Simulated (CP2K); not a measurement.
# CH2BClO (SMILES O=CBCl) at PM6

What is the vertical singlet–triplet gap of CH2BClO at PM6? The job is set up through an ASE script.

The results are computed with CP2K 2026.2.

4 further runs of the same task are left out: 1 that didn't finish, 3 set aside as unsound or not needed.

## (1) The system as given

CH2BClO has 6 atoms, charge 0, and is taken as a singlet. As SMILES, `O=CBCl`. Geometry: relaxed at GFN2-xTB. This is one conformer, not always the lowest.

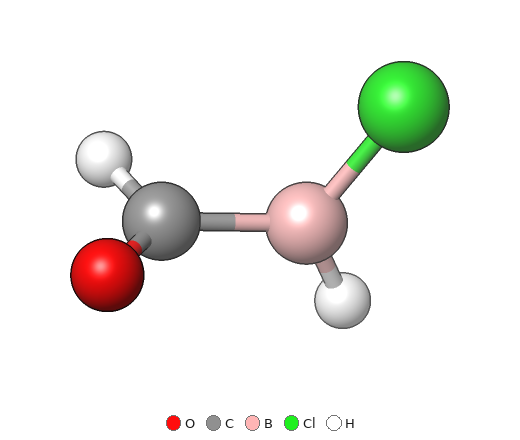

Viewed from a chosen angle; oxygen red, carbon grey, boron pink, chlorine green, hydrogen white.

## (2) Energy and gradient at PM6

Input file molecule.xyz:

```xyz
6

O      0.846270     1.680410    -0.012640
C      0.053910     0.800120    -0.230710
B     -0.052000    -0.670250     0.357350
Cl     0.587820    -1.955240    -0.510360
H     -0.783650     1.007540    -0.949710
H     -0.652340    -0.862590     1.346070
```

Input file cp2k_ase.py:

```python
import numpy as np
from ase.io import read
from ase.calculators.cp2k import CP2K

atoms = read("molecule.xyz")
atoms.set_cell([13.6, 15.6, 14.3])
atoms.center()
template = """
&FORCE_EVAL
  METHOD QS
  &DFT
    # Quickstep
    &QS
      METHOD PM6
      EPS_DEFAULT 1.0E-10
      &SE
        &COULOMB
          CUTOFF [angstrom] 50
          RC_RANGE [angstrom] 0
        &END COULOMB
        &EXCHANGE
          CUTOFF [angstrom] 50
          RC_RANGE [angstrom] 0
        &END EXCHANGE
      &END SE
    &END QS
    &POISSON
      PERIODIC NONE
      POISSON_SOLVER ANALYTIC
    &END POISSON
    &SCF
      SCF_GUESS ATOMIC
      EPS_SCF 1.0E-07
      MAX_SCF 80
      ADDED_MOS 8
      &DIAGONALIZATION
        ALGORITHM STANDARD
      &END DIAGONALIZATION
      &MIXING
        METHOD DIRECT_P_MIXING
        ALPHA 0.4
      &END MIXING
    &END SCF
    # extra output
    &PRINT
      &MOMENTS
        PERIODIC F
        REFERENCE COM
        MAX_MOMENT 1
      &END MOMENTS
      &MO ON
        ENERGIES T
        OCCUPATION_NUMBERS T
        NDIGITS 6
        &EACH
          QS_SCF 0
        &END EACH
        ADD_LAST NUMERIC
      &END MO
      &HIRSHFELD OFF
      &END HIRSHFELD
    &END PRINT
  &END DFT
  &SUBSYS
  &END SUBSYS
&END FORCE_EVAL
"""
calculator = CP2K(command="cp2k.psmp -s", label="qs", inp=template, basis_set=None, basis_set_file=None, potential_file=None, pseudo_potential=None, xc=None, cutoff=None, max_scf=None, charge=None, uks=False,
            force_eval_method=None, print_level="LOW", poisson_solver=None, stress_tensor=False)
atoms.calc = calculator
e = atoms.get_potential_energy()
f = atoms.get_forces()
print(f"energy = {e:.6f} eV")
print("forces (eV/angstrom):")
for s, v in zip(atoms.get_chemical_symbols(), f):
    print(f"{s:2s} {v[0]:10.5f} {v[1]:10.5f} {v[2]:10.5f}")
```

Started as:

```
OMP_NUM_THREADS=1 python cp2k_ase.py
```

Output:

```text
energy = -750.852188 eV
forces (eV/angstrom):
O     0.14575   -0.34483    0.27798
C    -0.31126    0.32817   -0.56061
B    -0.19894    1.28820    0.43778
Cl    0.59366   -1.00373   -0.81075
H     0.05923   -0.25412    0.20282
H    -0.28845   -0.01370    0.45278
```

qs.out, cut to the lines that bear on the results:

```text
CP2K| version string:                                       CP2K version 2026.2
[...]
 GLOBAL| Method name                                                        CP2K
[...]
 GLOBAL| Run type                                                   ENERGY_FORCE
[...]
 *** WARNING in qs_kind_types.F:2264 :: Information provided in the input ***
 *** file regarding BASIS for KIND <O> will be ignored!                   ***
 *** WARNING in qs_kind_types.F:2264 :: Information provided in the input ***
 *** file regarding BASIS for KIND <C> will be ignored!                   ***
 *** WARNING in qs_kind_types.F:2264 :: Information provided in the input ***
 *** file regarding BASIS for KIND <B> will be ignored!                   ***
 *** WARNING in qs_kind_types.F:2264 :: Information provided in the input ***
 *** file regarding BASIS for KIND <Cl> will be ignored!                  ***
 *** WARNING in qs_kind_types.F:2264 :: Information provided in the input ***
[... 55 lines left out ...]
  Step     Update method      Time    Convergence         Total energy    Change
[...]
  *** SCF run converged in    25 steps ***
[...]
 SE_DIPOLE| Moment [Debye]          1.93674737       1.74650286       0.32032424
 SE_DIPOLE| Derivative [a.u.]       0.00000000       0.00000000       0.00000000
 ENERGY| Total FORCE_EVAL ( QS ) energy [hartree]            -27.593311402250148
[...]
```

Run time: 0.94 s. Hardware: 1 thread of Arm Neoverse V1, shared host.

## (3) The triplet at the same level

molecule.xyz is that of step 2.

Input file calc.py:

```python
import numpy as np
from ase.io import read
from ase.calculators.cp2k import CP2K

atoms = read("molecule.xyz")
atoms.set_cell([13.6, 15.6, 14.3])
atoms.center()
template = """
&FORCE_EVAL
  METHOD QS
  &DFT
    MULTIPLICITY 3
    LSD T
    ! Quickstep
    &QS
      METHOD PM6
      EPS_DEFAULT 1.0E-10
      &SE
        &COULOMB
          CUTOFF [angstrom] 50
          RC_RANGE [angstrom] 0
        &END COULOMB
        &EXCHANGE
          CUTOFF [angstrom] 50
          RC_RANGE [angstrom] 0
        &END EXCHANGE
      &END SE
    &END QS
    &POISSON
      PERIODIC NONE
      POISSON_SOLVER ANALYTIC
    &END POISSON
    ! self-consistent field
    &SCF
      SCF_GUESS ATOMIC
      EPS_SCF 1.0E-07
      MAX_SCF 40
      &OT
        MINIMIZER DIIS
        PRECONDITIONER FULL_ALL
      &END OT
      &OUTER_SCF
        EPS_SCF 1.0E-07
        MAX_SCF 10
      &END OUTER_SCF
    &END SCF
    ! extra output
    &PRINT
      &MOMENTS
        PERIODIC F
        REFERENCE COM
        MAX_MOMENT 1
      &END MOMENTS
      &MO_CUBES
        NLUMO 1
        NHOMO -1
        WRITE_CUBE F
      &END MO_CUBES
      &HIRSHFELD OFF
      &END HIRSHFELD
    &END PRINT
  &END DFT
  ! atoms, cell and kinds
  &SUBSYS
  &END SUBSYS
&END FORCE_EVAL
"""
calc = CP2K(command="cp2k.psmp -s", label="mol", inp=template, basis_set=None, basis_set_file=None, potential_file=None, pseudo_potential=None, xc=None, cutoff=None, max_scf=None, charge=None, uks=False,
            force_eval_method=None, print_level="LOW", poisson_solver=None, stress_tensor=False)
atoms.calc = calc
print("E / eV:", round(atoms.get_potential_energy(), 6))
forces = atoms.get_forces()
print(np.array2string(forces, precision=5, suppress_small=True))
print("largest force / (eV/A): %.4f" % np.linalg.norm(forces, axis=1).max())
```

Started as:

```
OMP_NUM_THREADS=1 python calc.py
```

Output:

```text
E / eV: -749.331776
[[ 2.08396  1.9213   0.7327 ]
 [-2.49788 -2.35738 -0.87484]
 [-0.48844  1.76559  0.38914]
 [ 0.73593 -1.13491 -1.0145 ]
 [ 0.35468 -0.33999  0.35095]
 [-0.18825  0.14538  0.41655]]
largest force / (eV/A): 3.5443
```

mol.out, cut to the lines that bear on the results:

```text
CP2K| version string:                                       CP2K version 2026.2
[...]
 GLOBAL| Method name                                                        CP2K
[...]
 GLOBAL| Run type                                                   ENERGY_FORCE
[...]
 *** WARNING in qs_kind_types.F:2264 :: Information provided in the input ***
 *** file regarding BASIS for KIND <O> will be ignored!                   ***
 *** WARNING in qs_kind_types.F:2264 :: Information provided in the input ***
 *** file regarding BASIS for KIND <C> will be ignored!                   ***
 *** WARNING in qs_kind_types.F:2264 :: Information provided in the input ***
 *** file regarding BASIS for KIND <B> will be ignored!                   ***
 *** WARNING in qs_kind_types.F:2264 :: Information provided in the input ***
 *** file regarding BASIS for KIND <Cl> will be ignored!                  ***
 *** WARNING in qs_kind_types.F:2264 :: Information provided in the input ***
[... 76 lines left out ...]
  Step     Update method      Time    Convergence         Total energy    Change
[...]
  *** SCF run converged in    31 steps ***
[...]
 SE_DIPOLE| Moment [Debye]          1.39974991       0.85872727      -0.01487595
 SE_DIPOLE| Derivative [a.u.]       0.00000000       0.00000000       0.00000000
 *** WARNING in qs_scf_post_se.F:140 :: Printing of MO cube files not ***
 *** implemented for Semi-Empirical method.                           ***
 ENERGY| Total FORCE_EVAL ( QS ) energy [hartree]            -27.537437256721567
[...]
```

Run time: 2 s. Hardware: 1 thread of Arm Neoverse V1, shared host.

## (4) Outcome

At PM6:

| quantity | value |
| --- | --- |
| singlet: total energy | -27.59331 Eh |
| singlet: dipole moment | 2.63 D |
| singlet: HOMO energy | -9.67 eV |
| singlet: LUMO energy | -1.01 eV |
| singlet: HOMO–LUMO gap | 8.66 eV |
| singlet: heat of formation | -44.5 kcal/mol |
| triplet: total energy | -27.53744 Eh |
| triplet: dipole moment | 1.64 D |
| triplet: heat of formation | -9.4 kcal/mol |
| vertical energy of the triplet above the singlet | 1.520 eV |

**Reading.** At this shape the triplet lies 1.52 eV (147 kJ/mol) above the singlet.
